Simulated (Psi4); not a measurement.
**B2H2F2 (SMILES BB(F)F), run twice**

Aim: the vertical excitations of B2H2F2 at TD-LC-wPBE/2ZaPa-NR (density fitting, save jk yes, triplets also).

The results are computed with Psi4 1.11.

## Step 1: Starting point

B2H2F2: 6 atoms, total charge 0, spin state singlet. SMILES: `BB(F)F`. Geometry: relaxed at GFN2-xTB. This is one conformer, not always the lowest.

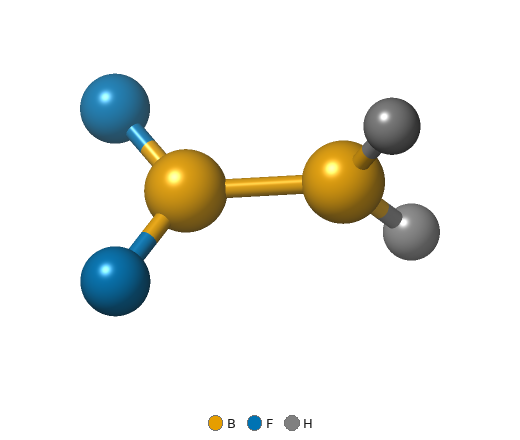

The structure, seen from a chosen angle (boron amber, fluorine blue, hydrogen grey).

## Step 2: Try one

calc.inp reads:

```
memory 1.6 GB

molecule mol {
  B
  B 1 r2
  F 2 r3 1 a3
  F 2 r4 3 a4 1 d4
  H 1 r5 2 a5 4 d5
  H 1 r6 5 a6 2 d6

  r2 = 1.666457
  r3 = 1.326909
  a3 = 124.07742
  r4 = 1.32568
  a4 = 111.37987
  d4 = -179.86993
  r5 = 1.167988
  a5 = 121.93273
  d5 = -90.71112
  r6 = 1.167937
  a6 = 116.20467
  d6 = 179.58625
  no_reorient
  no_com
}

set {
  basis 2ZaPa-NR
  reference rks
  save_jk true
  d_convergence 1e-16
  maxiter 80
}

from psi4.driver.procrouting.response.scf_response import tdscf_excitations
e, wfn = energy('lc-wpbe', return_wfn=True)
states = tdscf_excitations(wfn, states=6, tda=False, triplets='also')
print_variables()
```

On the command line:

```
$ psi4 calc.inp calc.out -n 1
```

calc.out:

```text
Psi4 1.11 release

   => Loading Basis Set <=

    Name: 2ZAPA-NR
    Role: ORBITAL
    Keyword: BASIS

         ---------------------------------------------------------
                                   SCF
                              RKS Reference
                        1 Threads,   1525 MiB Core
         ---------------------------------------------------------

  ==> Geometry <==

    Molecular point group: c1
    Full point group: C1

    Geometry (in Angstrom), charge = 0, multiplicity = 1:

       Center              X                  Y                   Z               Mass
    ------------   -----------------  -----------------  -----------------  -----------------
         B           -0.000870838760     0.002293686022    -1.754418499823    11.009305360000
         B           -0.000870838760     0.002293686022    -0.087961499823    11.009305360000
         F           -0.000870838760    -1.096760113397     0.655522353574    18.998403162730
         F            0.001931549611     1.094259482289     0.663723479941    18.998403162730
         H           -0.992058804676    -0.007464895512    -2.372194474149     1.007825032230
         H            0.991089238821     0.004492373913    -2.370930629652     1.007825032230

  Running in c1 symmetry.

[... 80 lines left out ...]
    Weights Tolerance      =       1.00E-15
[... 58 lines left out ...]
   @DF-RKS iter   1:  -250.48299379081570   -1.02875e+00   5.04692e-03 ADIIS/DIIS
[... 2 lines left out ...]
   @DF-RKS iter   4:  -250.54923227143286   -6.68901e-04   7.53510e-05 DIIS
[... 2 lines left out ...]
   @DF-RKS iter   7:  -250.54929469312023   -1.36908e-07   2.61284e-06 DIIS
[... 3 lines left out ...]
   @DF-RKS iter  71:  -250.54929471120320    8.52651e-14   7.08396e-15 DIIS
[... 2 lines left out ...]
   @DF-RKS iter  74:  -250.54929471120309    1.98952e-13   9.20407e-15 DIIS
[... 2 lines left out ...]
   @DF-RKS iter  77:  -250.54929471120315    0.00000e+00   7.83621e-15 DIIS
[... 2 lines left out ...]
   @DF-RKS iter  80:  -250.54929471120312   -8.52651e-14   7.63234e-15 DIIS
[... 1 line left out ...]
PsiException: Could not converge SCF iterations in 80 iterations.

  Failed to converge.

psi4.driver.p4util.exceptions.SCFConvergenceError: Could not converge SCF iterations in 80 iterations.

Printing out the relevant lines from the Psithon --> Python processed input file:
    core.set_global_option("REFERENCE", "rks")
    core.set_global_option("SAVE_JK", "true")
    core.set_global_option("D_CONVERGENCE", 1e-16)
    core.set_global_option("MAXITER", 80)
    from psi4.driver.procrouting.response.scf_response import tdscf_excitations
--> e, wfn = energy('lc-wpbe', return_wfn=True)
    states = tdscf_excitations(wfn, states=6, tda=False, triplets='also')
    print_variables()

!------------------------------------------------------!
!                                                      !
!  Could not converge SCF iterations in 80 iterations. !
!                                                      !
!------------------------------------------------------!

    Psi4 run time: 0:00:23.31
```

Wall time 24 s (1 thread of Intel Xeon 6975P-C (Granite Rapids), shared host); peak memory 0.57 GiB.

## Step 3: What went wrong

The run stopped without converging.

The log says `Could not converge SCF iterations in 80 iterations.`. The cause is that the convergence threshold is tighter than the arithmetic can reach. To mend it: density convergence threshold at its default in place of 1e-16.

## Step 4: Try two

job.inp reads:

```
memory 1.6 GB

molecule geom {
  0 1
  B
  B 1 R2
  F 2 R3 1 A3
  F 2 R4 3 A4 1 D4
  H 1 R5 2 A5 4 D5
  H 1 R6 5 A6 2 D6

  R2 = 1.666457
  R3 = 1.326909
  A3 = 124.07742
  R4 = 1.32568
  A4 = 111.37987
  D4 = -179.86993
  R5 = 1.167988
  A5 = 121.93273
  D5 = -90.71112
  R6 = 1.167937
  A6 = 116.20467
  D6 = 179.58625
  no_reorient
  no_com
}

set {
  basis     2ZaPa-NR
  reference rks
  save_jk   true
}

from psi4.driver.procrouting.response.scf_response import tdscf_excitations
E, wfn = energy('lc-wpbe', return_wfn=True)
states = tdscf_excitations(wfn, states=6, tda=False, triplets='also')
print_variables()
```

On the command line:

```
$ psi4 -i job.inp -o job.out -n 1
```

job.out:

```text
[...]
  Running in c1 symmetry.
[...]
  Nuclear repulsion =   93.948548876447589
[...]
  Multiplicity = 1
[...]
  Nalpha       = 15
  Nbeta        = 15
[...]
    Number of basis functions: 84
[...]
   @DF-RKS iter   1:  -250.48299379081570   -1.02875e+00   5.04692e-03 DIIS/ADIIS
[...]
   @DF-RKS iter   8:  -250.54929471022427   -1.71040e-08   4.21498e-07 DIIS
[...]
    Orbital Energies [Eh]
    ---------------------
    Doubly Occupied:
       1A    -24.496652     2A    -24.496310     3A     -6.837888
       4A     -6.765393     5A     -1.366874     6A     -1.327274
       7A     -0.728925     8A     -0.687825     9A     -0.659221
      10A     -0.626152    11A     -0.607013    12A     -0.562091
      13A     -0.541530    14A     -0.493862    15A     -0.459241
[...]
  @DF-RKS Final Energy:  -250.54929471022427
   => Energetics <=
    Nuclear Repulsion Energy =             93.9485488764475889
    One-Electron Energy =                -532.4291304262731046
    Two-Electron Energy =                 211.4531994049964680
    DFT Exchange-Correlation Energy =     -23.5219125653952545
    Empirical Dispersion Energy =           0.0000000000000000
    VV10 Nonlocal Energy =                  0.0000000000000000
    Total Energy =                       -250.5492947102242738
[...]
 Multipole Moments:
 ------------------------------------------------------------------------------------
     Multipole            Electronic (a.u.)      Nuclear  (a.u.)        Total (a.u.)
 ------------------------------------------------------------------------------------
 L = 1.  Multiply by 2.5417464519 to convert [e a0] to [Debye]
 Dipole X            :         -0.0010836           -0.0002486           -0.0013322
 Dipole Y            :          0.0108981           -0.0048024            0.0060956
 Dipole Z            :          3.2935579           -3.9340557           -0.6404977
 Magnitude           :                                                    0.6405281
[...]
**********                               WARNING                                **********
**********       The names of excited state variables changed between 1.5       **********
[...]
**********                               WARNING                                **********
**********  Length-gauge rotatory strengths are **NOT** gauge-origin invariant  **********
[...]
                                    Excitation Energy         Total Energy        Oscillator Strength             Rotatory Strength
[...]
Excited State    1 (3 A):   0.15402 au   295.83 nm f = 0.0000
[...]
Excited State    3 (1 A):   0.19383 au   235.07 nm f = 0.0011
[...]
Excited State    4 (1 A):   0.21536 au   211.57 nm f = 0.0000
[...]
Excited State    5 (3 A):   0.24423 au   186.56 nm f = 0.0000
[...]
Excited State    6 (1 A):   0.29623 au   153.81 nm f = 0.0538
[...]
**********                               WARNING                                **********
**********       The names of excited state variables changed between 1.5       **********
[...]
```

Run time: 35 s. Hardware: 1 thread of Intel Xeon 6975P-C (Granite Rapids), shared host; peak memory 0.59 GiB.

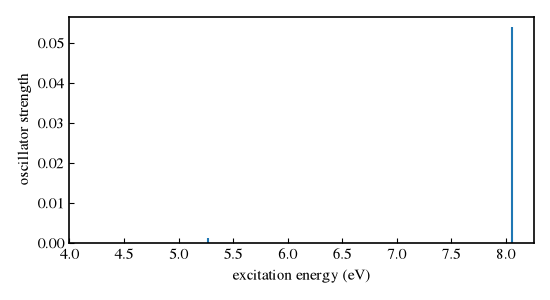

Vertical excitations as sticks.

The roots found:

| excited state | energy (eV) | strength | label |
| --- | --- | --- | --- |
| 1 | 4.191 | 0.0000 | A 3 |
| 2 | 4.904 | 0.0000 | A 3 |
| 3 | 5.274 | 0.0011 | A 1 |
| 4 | 5.860 | 0.0000 | A 1 |
| 5 | 6.646 | 0.0000 | A 3 |
| 6 | 8.061 | 0.0538 | A 1 |

## Step 5: Summary of results

At TD-LC-wPBE/2ZaPa-NR (density fitting, save jk yes, triplets also):

| quantity | value |
| --- | --- |
| ground-state or mean-field energy | -250.54929 Eh |
| dipole moment (LC-wPBE Kohn–Sham density) | 1.63 D |
| HOMO energy (LC-wPBE Kohn–Sham orbitals) | -12.50 eV |
| LUMO energy (LC-wPBE Kohn–Sham orbitals) | -0.24 eV |
| HOMO–LUMO gap (LC-wPBE Kohn–Sham orbitals) | 12.25 eV |
| lowest excitation energy | 4.19 eV |

The brightest of the 6 transitions from the ground state lies at 8.06 eV (154 nm, f = 0.054); the lowest, at 4.19 eV, has f = 0.000.
